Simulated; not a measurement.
# TiSi: the cost of one run

Program: an electronic-structure code. Level of theory: DFT PBE, scalar-relativistic, plane waves, PAW. These are calculated values, not measurements.

1 further run of the same task is left out (it didn't finish).

## Step 1: The starting structure

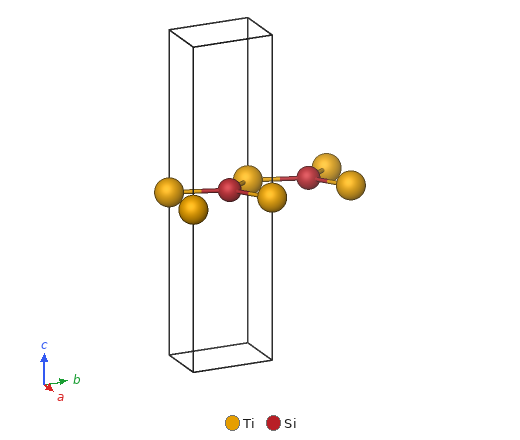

Start, viewed slightly off an axis; titanium amber, silicon red. 1×2×1 cells are drawn. Atoms on the faces are drawn again on the opposite ones.

Coordinates:

```cif
data_structure
_symmetry_space_group_name_H-M 'P-6m2'
_symmetry_Int_Tables_number 187
_cell_length_a 4.5741
_cell_length_b 4.5741
_cell_length_c 14.0000
_cell_angle_alpha 90.000
_cell_angle_beta 90.000
_cell_angle_gamma 120.000
_cell_volume 253.67
loop_
_atom_site_label
_atom_site_type_symbol
_atom_site_symmetry_multiplicity
_atom_site_Wyckoff_symbol
_atom_site_fract_x
_atom_site_fract_y
_atom_site_fract_z
_atom_site_occupancy
Ti1 Ti 1 b 0.00000 0.00000 0.50000 1
Si1 Si 1 d 0.33333 0.66667 0.50000 1
```

A structure generator made this guess: species swapped into a sheet modelled on a layer of CuBi, with Ti on the Bi sites and Si on the Cu sites. The dimensions are guesses.

Only a and b are periodic; c spans vacuum, so the box's volume, pressure and space group aren't properties of the sheet.

## Step 2: Probe: one point on a coarse mesh

input.yaml reads:

```yaml
crystal:
  lattice:
    - [4.57409479, 0.0, 0.0]
    - [-2.2870474, 3.96128153, 0.0]
    - [0.0, 0.0, 14.0]
  atoms:
    - { symbol: Ti, position: [0.0, 0.0, 0.5] }
    - { symbol: Si, position: [0.33333333, 0.66666667, 0.5] }
  periodic: [true, true, false]
basis:
  ecutwfc: 420
kpoints:
  mp_grid: { grid: [6, 6, 1] }
hamiltonian:
  xc: pbe
scf:
  occupations: { method: gaussian, width: 0.1 }
  lower_state_search: "off"
output:
  forces: true
  stress: true
  eigenvalues: true
```

Started as:

```
dft run input.yaml --threads 1 --pin off --max-ram 2048MiB --backend cpu --events-out ev --progress --plain --runs-dir out
```

**Question.** How long does this run take on 1 thread of Arm Neoverse V1, shared host, and how much memory does it need?

About 4.4 s, with a peak of 0.44 GiB.
